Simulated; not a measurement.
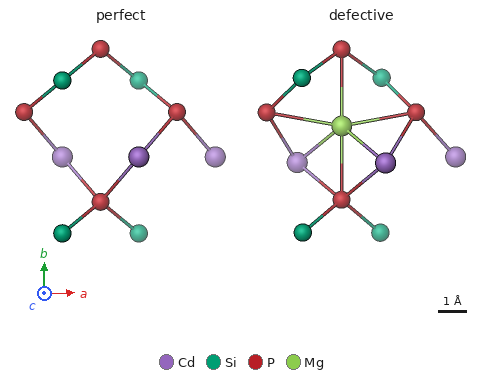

Left: perfect CdSiP₂. Right: the same region with one point defect, after relaxing the atoms in a supercell of 64 sites. A ball-and-stick model of the atoms within 4.6 Å of one point, in a slice 4.2 Å thick across the line of sight, seen along the c axis.

These are results of DFT, PBEsol, PAW, plane waves, not measurements. Set-up: plane-wave cutoff 420 eV; k-point mesh 1 × 1 × 1; mesh shifted by (0.25, 0.25, 0.25); collinear spin. Fermi-Dirac smearing of 0.01 eV. A uniform background neutralises the charged cell. The axes drawn are those of the host's conventional cell.

**Which defect is it?**

An extra magnesium atom is put between the host's atoms (an interstitial).

The charge state of the cell is +1.

**What does the relaxation do around it?**

The Mg atom starts with 2 Cd at 2.39 Å, 2 Si at 2.39 Å, 5 P at 2.58 to 2.83 Å around its place and ends with 6 P at 2.63 to 2.83 Å, 2 Cd at 2.65 Å, 2 Si at 2.69 to 2.71 Å. Of the host's atoms, a cadmium atom moves furthest from its site, by 0.42 Å. The Mg atom itself moves 0.28 Å from where it was put. The cell's net moment is 0.98 μB.

Limits of the set-up: the cell is charged, on a uniform background, and energies carry no finite-size correction.

The PBEsol relaxation behind this (65 atoms in its input) took 6.5 s of wall time on one NVIDIA GB200 GPU, with 8 threads of Arm Neoverse V2. Command: `dft run in.yaml --threads 8 --pin off --max-ram 118750MiB --runs-dir r --events-out ev --progress --plain --backend cuda --devices 0, --max-vram 170GiB`. The machine was shared, and the program was a development build.
